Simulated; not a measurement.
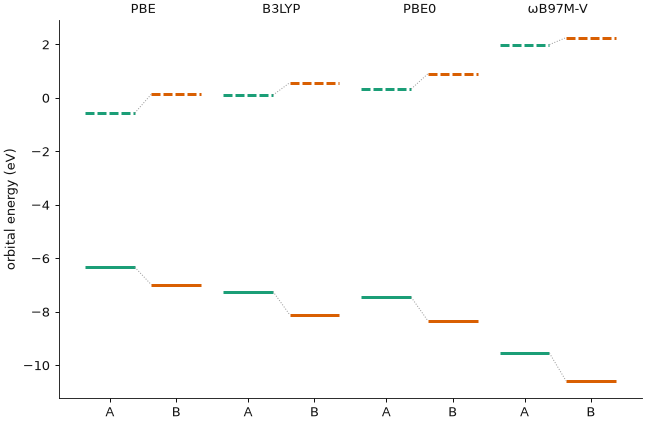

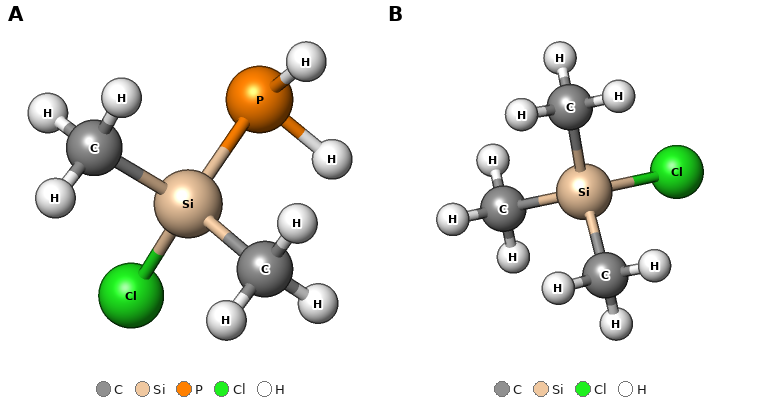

One change: A, C₂H₈ClPSi (SMILES C[Si](C)(P)Cl), becomes B, C₃H₉ClSi (SMILES C[Si](C)(C)Cl). PH₂ on Si is replaced by CH₃. HOMO (solid) and LUMO (dashed) computed in def2-TZVPP at PBE0-D4/def2-TZVP geometries, both minima by their frequencies, gas phase. Empty levels above zero depend strongly on the basis.

What does the change do to HOMO and LUMO?

PBE: the HOMO falls by 0.66 eV, the LUMO rises by 0.71 eV, and the separation goes from 5.77 to 7.13 eV. B3LYP: the HOMO falls by 0.86 eV, the LUMO rises by 0.46 eV, and the separation goes from 7.35 to 8.67 eV. PBE0: the HOMO falls by 0.88 eV, the LUMO rises by 0.56 eV, and the separation goes from 7.79 to 9.23 eV. ωB97M-V: the HOMO falls by 1.04 eV, the LUMO rises by 0.26 eV, and the separation goes from 11.54 to 12.84 eV.

Do the functionals agree on the effect?

They agree on the direction for both levels; the HOMO shift lies between −1.04 and −0.66 eV and the LUMO shift between 0.26 and 0.71 eV, while the separations themselves differ by up to 5.8 eV between functionals.
